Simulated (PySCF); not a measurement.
# One shape, several levels: C4H7N (isobutyronitrile)

Aim: a comparison of 6 runs (HF/3-21G, HF/def2-SVP, B3LYP/6-31G*, PBE0/def2-SVP, MP2/3-21G, CCSD(T)/3-21G) of C4H7N (isobutyronitrile). 

The results are computed with PySCF 2.14.0.

## Step 1: The structure to begin with

The species is C4H7N (12 atoms), meant as a singlet with charge 0. As SMILES, `CC(C)C#N`. The coordinates come from a PBE0-D4/def2-TZVP relaxation.

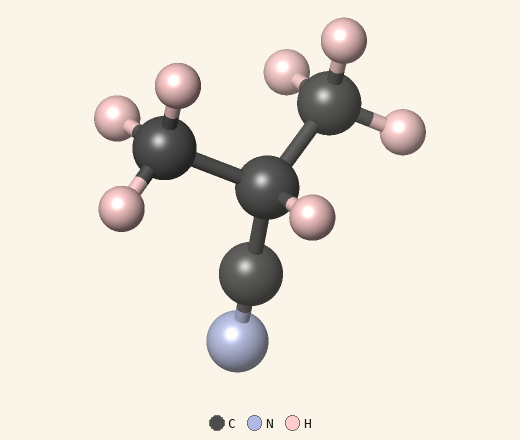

Viewed from a chosen angle; carbon dark grey, nitrogen light blue, hydrogen pink.

## Step 2: Energy and forces at HF/3-21G (run 1)

File input.py:

```python
# CC(C)C#N
from pyscf import gto, scf

mol = gto.M(
    atom='''
C       -1.266550      -0.393560       0.277510
C        0.045760       0.387360       0.235260
C        1.251110      -0.520360      -0.003190
C       -0.015850       1.428360      -0.787160
N       -0.066070       2.237360      -1.602820
H       -2.115730       0.265430       0.461890
H       -1.435360      -0.912620      -0.667970
H       -1.224440      -1.137380       1.075430
H        0.178560       0.904570       1.192390
H        2.181120       0.049080      -0.017330
H        1.155640      -1.043240      -0.956770
H        1.311810      -1.265000       0.792760
''',
    charge=0,
    basis='3-21g',
    max_memory=1860,
    verbose=3,
)

mf = scf.RHF(mol)
mf.conv_tol = 1e-10
mf.kernel()
if not mf.converged:
    mf = mf.newton().run(mf.mo_coeff, mf.mo_occ)

etot = mf.e_tot
print('E = %.10f Eh' % etot)
grad = mf.nuc_grad_method().kernel()
dip = mf.dip_moment()
pop, q = mf.mulliken_pop()
```

On the command line:

```console
$ OMP_NUM_THREADS=1 python input.py
```

Log:

```text
converged SCF energy = -208.831638221132
[... 9 lines left out ...]
Dipole moment(X, Y, Z, Debye):  0.15404, -2.96505,  2.72008
[... 72 lines left out ...]
charge of   11H =      0.21375
```

It took 2.2 s on 1 thread of Arm Neoverse V1, shared host; peak memory 0.13 GiB.

## Step 3: Energy and gradient at HF/def2-SVP (run 2)

File calc.py:

```python
# CC(C)C#N
import pyscf.grad
from pyscf import gto, scf

system = gto.Mole()
system.atom = '''
C     -2.393433    -0.743721     0.524418
C      0.086474     0.732004     0.444577
C      2.364255    -0.983338    -0.006028
C     -0.029952     2.699209    -1.487517
N     -0.124854     4.227998    -3.028891
H     -3.998150     0.501590     0.872846
H     -2.712437    -1.724602    -1.262280
H     -2.313856    -2.149337     2.032268
H      0.337429     1.709390     2.253291
H      4.121719     0.092748    -0.032749
H      2.183843    -1.971438    -1.808033
H      2.478962    -2.390504     1.498099
'''
system.verbose = 4
system.basis = 'def2-svp'
system.charge = 0
system.unit = 'bohr'
system.max_memory = 1860
system.spin = 0
system.build()

hf = scf.RHF(system)
hf.conv_tol = 1e-10
hf.kernel()
if not hf.converged:
    hf = hf.newton().run(hf.mo_coeff, hf.mo_occ)

etot = hf.e_tot
print('E = %.10f Eh' % etot)
grad = hf.Gradients().kernel()
dip = hf.dip_moment()
pop, q = hf.mulliken_pop()
```

On the command line:

```console
$ OMP_NUM_THREADS=1 python calc.py
```

Log:

```text
PySCF version 2.14.0

[... 70 lines left out ...]
converged SCF energy = -209.839955081291
[... 12 lines left out ...]
Dipole moment(X, Y, Z, Debye):  0.16105, -3.07419,  2.83227
[... 118 lines left out ...]
charge of   11H =      0.04691
```

Run time: 10 s. Hardware: 1 thread of Arm Neoverse V1, shared host; peak memory 0.23 GiB.

## Step 4: Energy and forces at B3LYP/6-31G(d) (spherical functions) (run 3)

File input.py:

```python
from pyscf import gto, dft

molecule = gto.M(
    atom='''
C     -2.393433    -0.743721     0.524418
C      0.086474     0.732004     0.444577
C      2.364255    -0.983338    -0.006028
C     -0.029952     2.699209    -1.487517
N     -0.124854     4.227998    -3.028891
H     -3.998150     0.501590     0.872846
H     -2.712437    -1.724602    -1.262280
H     -2.313856    -2.149337     2.032268
H      0.337429     1.709390     2.253291
H      4.121719     0.092748    -0.032749
H      2.183843    -1.971438    -1.808033
H      2.478962    -2.390504     1.498099
''',
    max_memory=1860,
    verbose=4,
    charge=0,
    basis='6-31g*',
    unit='bohr',
)

calc0 = dft.RKS(molecule, xc='b3lyp')
calc0.grids.level = 5
calc0.conv_tol = 1e-10
calc0.kernel()
if not calc0.converged:
    calc0 = calc0.newton().run(calc0.mo_coeff, calc0.mo_occ)

etot = calc0.e_tot
print(f'total energy: {etot:.8f} hartree')
grad = calc0.nuc_grad_method().kernel()
calc0.analyze()
```

On the command line:

```console
$ OMP_NUM_THREADS=1 python input.py
```

Log:

```text
PySCF version 2.14.0

[... 108 lines left out ...]
MO #4   energy= -10.191715137029   occ= 2
[... 15 lines left out ...]
MO #20  energy= 0.0392344469507626 occ= 0
[... 15 lines left out ...]
MO #36  energy= 0.535465015234769  occ= 0
[... 15 lines left out ...]
MO #52  energy= 0.93062011405037   occ= 0
[... 15 lines left out ...]
MO #68  energy= 1.93548670883111   occ= 0
[... 15 lines left out ...]
MO #84  energy= 3.2972453226978    occ= 0
[... 99 lines left out ...]
Dipole moment(X, Y, Z, Debye):  0.15131, -2.86450,  2.65018
```

Wall time 38 s (1 thread of Arm Neoverse V1, shared host); peak memory 0.86 GiB.

Runs 4 to 5 aren't shown in full; the table further down has their settings and results.

## Step 5: A single-point energy at CCSD(T)/3-21G (run 6)

File run.py:

```python
from pyscf import gto, cc

system = gto.Mole()
system.atom = [
    ('C', (-1.266550, -0.393560, 0.277510)),
    ('C', (0.045760, 0.387360, 0.235260)),
    ('C', (1.251110, -0.520360, -0.003190)),
    ('C', (-0.015850, 1.428360, -0.787160)),
    ('N', (-0.066070, 2.237360, -1.602820)),
    ('H', (-2.115730, 0.265430, 0.461890)),
    ('H', (-1.435360, -0.912620, -0.667970)),
    ('H', (-1.224440, -1.137380, 1.075430)),
    ('H', (0.178560, 0.904570, 1.192390)),
    ('H', (2.181120, 0.049080, -0.017330)),
    ('H', (1.155640, -1.043240, -0.956770)),
    ('H', (1.311810, -1.265000, 0.792760)),
]
system.verbose = 4
system.basis = '3-21g'
system.max_memory = 1860
system.spin = 0
system.build()

hf = system.RHF()
hf.conv_tol = 1e-10
hf.kernel()
if not hf.converged:
    hf = hf.newton().run(hf.mo_coeff, hf.mo_occ)

mycc = cc.CCSD(hf, frozen=5)
mycc.kernel()
e_t = mycc.ccsd_t()
energy = mycc.e_tot + e_t
print('Final energy', energy)
hf.analyze()
```

On the command line:

```console
$ OMP_NUM_THREADS=1 python run.py
```

Log:

```text
PySCF version 2.14.0

[... 103 lines left out ...]
Two-electron Coulomb Energy =          258.209710651777129
[... 13 lines left out ...]
MO #11  energy= -0.645969315668007 occ= 2
[... 11 lines left out ...]
MO #23  energy= 0.293177403186114  occ= 0
[... 11 lines left out ...]
MO #35  energy= 0.933025590573137  occ= 0
[... 11 lines left out ...]
MO #47  energy= 1.34406545525938   occ= 0
[... 11 lines left out ...]
MO #59  energy= 3.28886764680258   occ= 0
[... 74 lines left out ...]
Dipole moment(X, Y, Z, Debye):  0.15404, -2.96505,  2.72008
```

It took 9.3 s on 1 thread of Arm Neoverse V1, shared host; peak memory 0.22 GiB.

## Step 6: All runs side by side

| run | level | integration grid | frozen core orbitals | energy (Eh) | dipole moment (D) of the reference | HOMO energy (eV) | LUMO energy (eV) | wall time |
| --- | --- | --- | --- | --- | --- | --- | --- | --- |
| 1 | HF/3-21G | – | – | -208.831638 | 4.03 | -12.20 | 5.74 | 2.2 s |
| 2 | HF/def2-SVP | – | – | -209.839955 | 4.18 | -12.38 | 4.10 | 10 s |
| 3 | B3LYP/6-31G* (spherical functions) | 5 | – | -211.377654 | 3.91 | -8.70 | 1.07 | 38 s |
| 4 | PBE0/def2-SVP | 5 | – | -210.966137 | 3.92 | -9.16 | 0.95 | 47 s |
| 5 | MP2/3-21G | – | 5 | -209.308639 | 4.03 | -12.20 | 5.74 | 3.6 s |
| 6 | CCSD(T)/3-21G | – | 5 | -209.359531 | 4.03 | -12.20 | 5.74 | 9.3 s |

## Step 7: Summary of results

```
                                          quantity          value
                               run 6: total energy  -209.35953 Eh
       run 6: dipole moment (Hartree–Fock density)         4.03 D
        run 6: HOMO energy (Hartree–Fock orbitals)      -12.20 eV
        run 6: LUMO energy (Hartree–Fock orbitals)        5.74 eV
      run 6: HOMO–LUMO gap (Hartree–Fock orbitals)       17.94 eV
run 6: correlation energy (5 core orbitals frozen)     -527.9 mEh
                             run 6: (T) correction     -15.50 mEh
                              run 6: T1 diagnostic          0.009
```

Below the HF energy at the same shape and in the same basis (3-21G): MP2 -477.0 mEh; CCSD(T) -527.9 mEh. Over runs 1, 2, 3, 4 the dipole moment (its size) runs from 3.91 D (B3LYP/6-31G*) to 4.18 D (HF/def2-SVP). The two ends differ in method and basis. Over runs 1, 2, 3, 4 the HOMO–LUMO gap runs from 9.77 eV (B3LYP/6-31G*) to 17.94 eV (HF/3-21G). Totals of different functionals can't be ranked against each other. All runs together took 1.8 min, the longest 47 s.
